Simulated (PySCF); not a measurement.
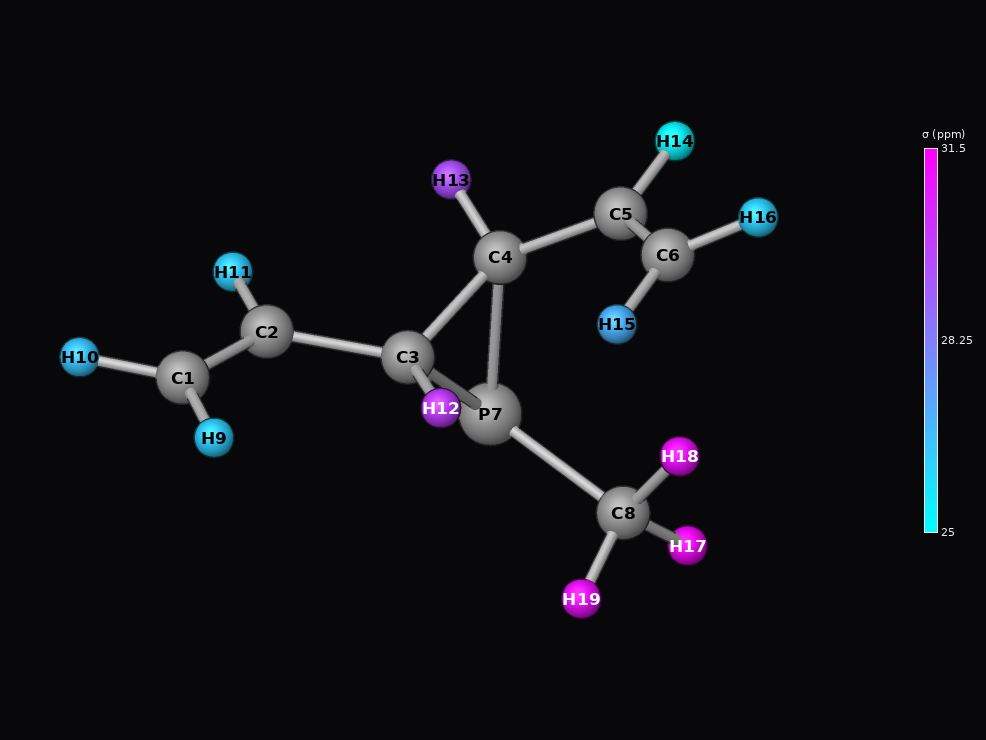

Atoms are coloured by their isotropic NMR shieldings (H only, the others grey). The geometry was computed by an optimisation with GFN2-xTB. No frequency run is at hand to confirm it as a minimum. Method: GIAO PBE0/pcSseg-1 NMR shielding, non-relativistic, gas phase (PySCF 2.14.0).

List the isotropic NMR shieldings of the H atoms.

| atom | σ (ppm) |
| --- | --- |
| H9 | 26.21 |
| H10 | 26.44 |
| H11 | 26.23 |
| H12 | 29.96 |
| H13 | 29.42 |
| H14 | 25.26 |
| H15 | 26.93 |
| H16 | 26.15 |
| H17 | 31.34 |
| H18 | 31.13 |
| H19 | 31.09 |

The geometry is semi-empirical. Around P such bond lengths and angles can be off by a tenth of an ångström or more and by several degrees, and values that hang on the shape move with them.

Cost: the PBE0/pcSseg-1 NMR shielding run behind this (19 atoms in its input) took 54 s (wall time) on one thread of Arm Neoverse N1, with a peak memory of 0.88 GiB. The host was shared with other jobs.
